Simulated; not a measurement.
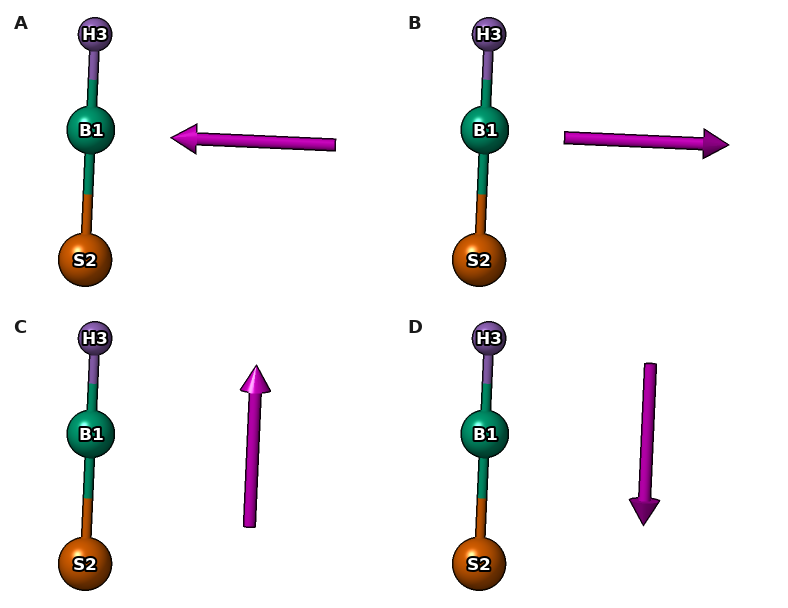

The same molecule four times, each with an arrow. The computed structure is the end point of a PBE0-D4/def2-TZVP optimisation. Properties computed with RKS PBE0-D4/def2-TZVP.

**Which arrow points along the dipole moment, from the negative to the positive end?**

C. The dipole moment is 1.42 D; it points from the side of S2 to the side of H3 (the outermost atoms at the two ends).

Cost: the PBE0-D4/def2-TZVP relaxation behind this (3 atoms in its input) took 2 s (wall time) on 2 threads of Arm Neoverse V1. The host was shared, so the time is rough. The program was a development build.
